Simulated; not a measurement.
## Electronic structure of AsGaH6S in real space

```xyz
9

Ga   -1.2664    0.0090   -0.3343
S     1.1130   -0.0604   -1.6706
H    -1.7712   -1.3627   -0.9299
H    -1.7009    1.3807   -0.9844
H     1.7310   -0.9901   -0.9041
As   -0.6350    0.0412    2.0532
H     1.7073    0.9664   -1.0180
H     0.3792   -1.0999    1.9174
H     0.4429    1.1156    1.8708
```

All numbers below come from UKS B3LYP/def2-SVP.

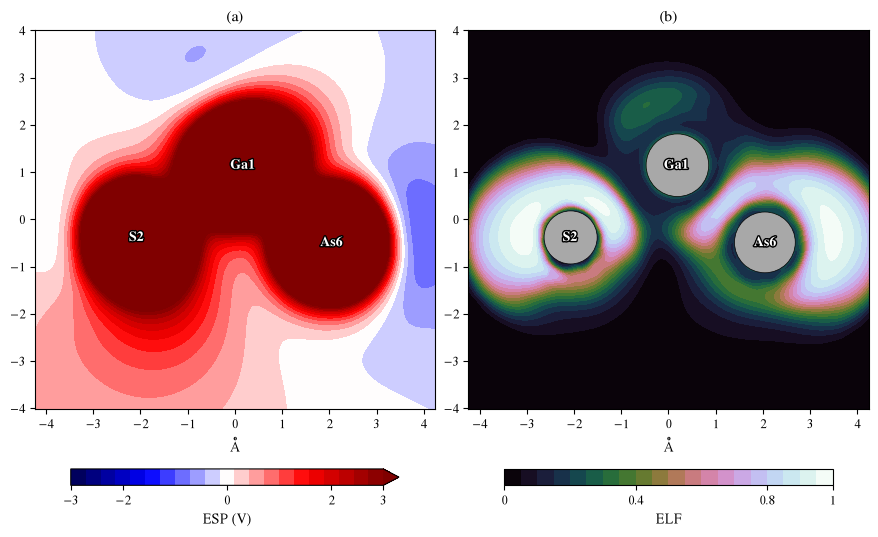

Figure 1. (a) molecular electrostatic potential; (b) ELF on the plane of atoms S2, Ga1 and As6. Grey discs cover the atomic cores in the ELF map.

Question: What do the fields say about this system?

Answer:
- Atoms in the plane: Ga, S and As.
- Ga–As (2.47 Å): the ELF peaks at about 0.80 between the atoms, as expected for a shared electron pair.
- Ga–S (2.73 Å): the ELF peaks at about 0.95 in the valence shell of S, 0.9 Å from its nucleus, and is about 0.45 at the midpoint.
- The ELF also peaks beside As6 and S2, away from the bonds: lone-pair regions.
- In this plane, outside the dense part of the molecule, the potential is most negative (−1.0 V) near As6.

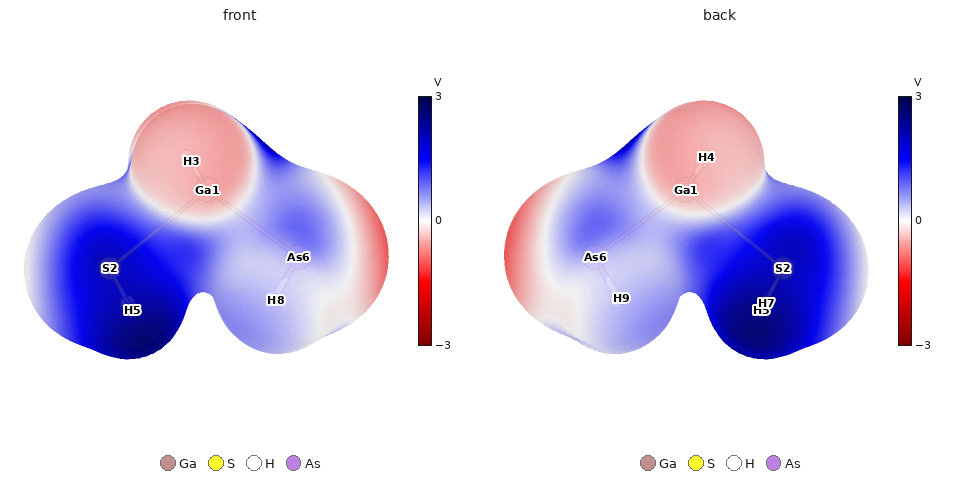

Figure 2. The molecular electrostatic potential painted on the density surface at 0.004 e/bohr³, seen from the front and from behind; the colour scale runs from red (negative) to blue (positive).

Question: Where is the surface potential most negative and most positive?

Answer: The most negative region (about −0.9 V) lies over As6, the most positive (about +2.6 V) over H5 and H7.

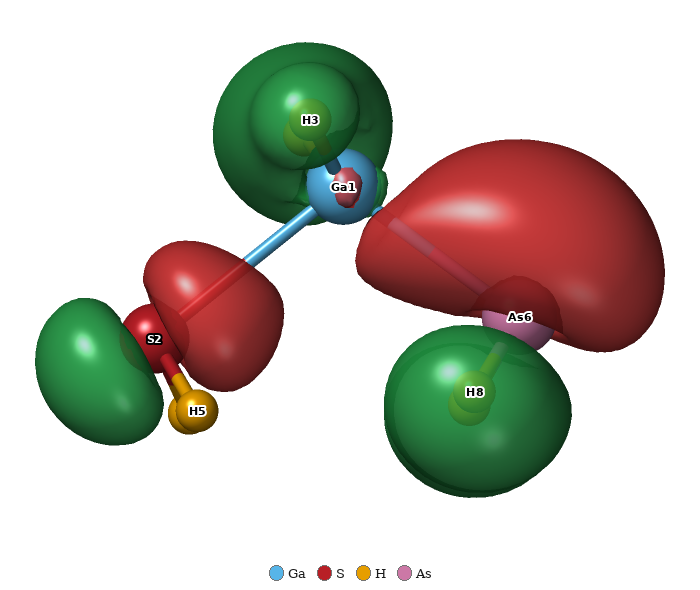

Figure 3. The HOMO−1 at ±0.08 Å⁻³ᐟ² (green and red are the two phases), seen across its widest extent.

Question: Describe this orbital and give its energy.

Answer: It lies mainly on As6 (about 45 %), Ga1 (about 15 %), S2 (about 10 %), H8 (about 10 %), H4 (about 10 %) and H9 (about 10 %). Its energy is −7.85 eV.

The B3LYP/def2-SVP relaxation behind this (9 atoms in its input) needed 80 s of wall time on 4 threads of Arm Neoverse N1, with a peak memory of 0.43 GiB. Launch command: `dft run input.yaml --threads 4 --pin off --max-ram 5120MiB --backend cpu --events-out ev --progress --plain --runs-dir out`. The host was shared with other jobs. The program was a development build.
